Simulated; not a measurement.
C4H14OSi2

```yaml
atoms:
  - { symbol: C, position_ang: [0.4091, 0.9445, 2.3003] }
  - { symbol: Si, position_ang: [0.6669, -0.5024, 1.1538] }
  - { symbol: C, position_ang: [0.6388, -2.1176, 2.0758] }
  - { symbol: O, position_ang: [-0.5179, -0.5352, 0.0209] }
  - { symbol: Si, position_ang: [-1.0119, 0.1113, -1.4033] }
  - { symbol: C, position_ang: [-0.9038, 1.9730, -1.3405] }
  - { symbol: C, position_ang: [0.0193, -0.5665, -2.7996] }
  - { symbol: H, position_ang: [1.1933, 0.9816, 3.0616] }
  - { symbol: H, position_ang: [0.4291, 1.8896, 1.7522] }
  - { symbol: H, position_ang: [-0.5548, 0.8693, 2.8108] }
  - { symbol: H, position_ang: [1.9848, -0.3431, 0.4661] }
  - { symbol: H, position_ang: [-0.3216, -2.2594, 2.5784] }
  - { symbol: H, position_ang: [0.7912, -2.9575, 1.3941] }
  - { symbol: H, position_ang: [1.4268, -2.1483, 2.8332] }
  - { symbol: H, position_ang: [-2.4324, -0.2963, -1.5872] }
  - { symbol: H, position_ang: [-1.4932, 2.3735, -0.5120] }
  - { symbol: H, position_ang: [0.1311, 2.3038, -1.2137] }
  - { symbol: H, position_ang: [-1.2836, 2.4141, -2.2663] }
  - { symbol: H, position_ang: [1.0701, -0.2879, -2.6809] }
  - { symbol: H, position_ang: [-0.0398, -1.6570, -2.8347] }
  - { symbol: H, position_ang: [-0.3261, -0.1790, -3.7621] }
```

Geometry: PBE0-D4/def2-TZVP.

Theory: RKS PBE0-D4/def2-TZVPP.

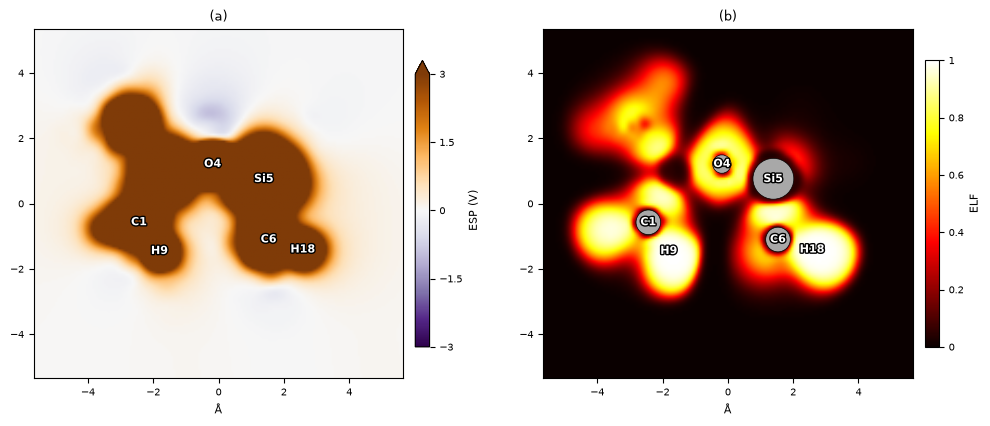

Figure 1. (a) electrostatic potential; (b) ELF on the plane of atoms O4, Si5 and C6. Grey discs cover the atomic cores in the ELF map.

Question: What do the fields say about this system?

Answer: Atoms in the plane: C, O, Si and H. Si–O (1.64 Å): the ELF peaks at about 0.85 between the atoms (a shared but strongly polarised pair). C–Si (1.87 Å): the ELF peaks at about 0.95 between the atoms (a shared electron pair). C–H (1.09 Å): the ELF climbs to about 1 towards the hydrogen, as it does in any bond to H (an ordinary covalent bond to hydrogen). The ELF also peaks beside O4, away from the bonds: lone-pair regions. In this plane, outside the dense part of the molecule, the potential is most negative (−0.9 V) near O4.

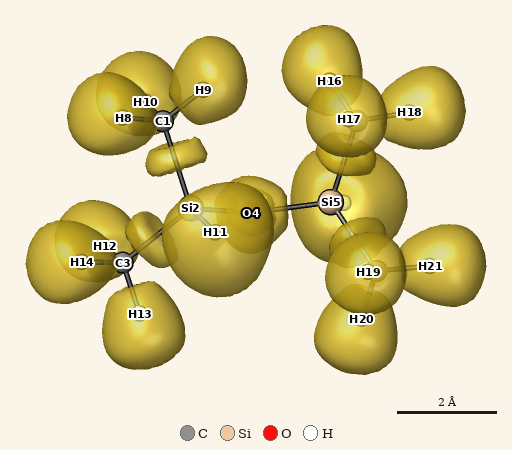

Figure 2. Isosurface of the ELF at 0.8 (yellow), seen across its widest extent. Core shells and regions of very low density are left out.

Question: Where are the electrons localised?

Answer: The surface consists of four regions between bonded C–Si atoms (shared pairs), 14 regions around hydrogen nuclei and one region wrapped around O (its lone pairs, merged into a ring or cap). Profiles from the grid: C–Si (1.86 Å): the ELF peaks at about 0.95 between the atoms, as expected for a shared electron pair.

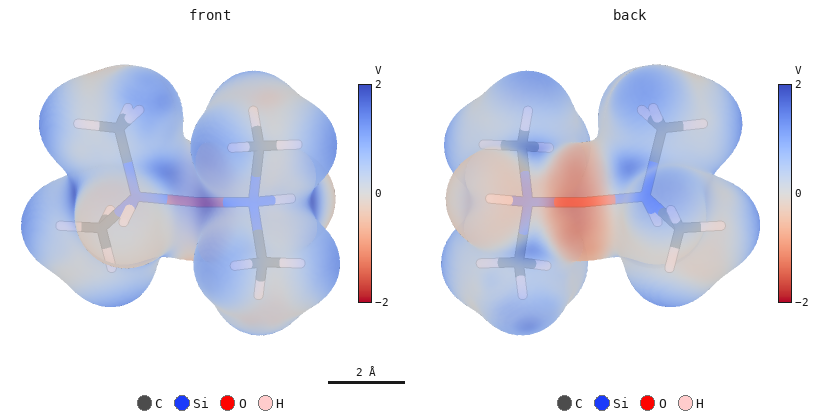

Figure 3. The electrostatic potential painted on the density surface at 0.004 e/bohr³, seen from the front and from behind; red is negative and blue positive.

Question: Where is the surface potential most negative and most positive?

Answer: The most negative region (about −1.1 V) lies over O4, the most positive (about +1.5 V) over Si2 and Si5. O4 is a likely acceptor of a hydrogen bond.

Cost: the PBE0-D4/def2-TZVPP single point behind this (21 atoms in its input) took 7 s (wall time) on one NVIDIA H100 GPU, with 2 threads of AMD EPYC 7R13. The command was `dft run in.yaml --threads 2 --pin off --events-out ev --progress --plain --max-ram 32768MiB --backend cuda --devices 0, --max-vram 18GiB`. The host and GPU were shared, so the time is rough. The program was a development build.
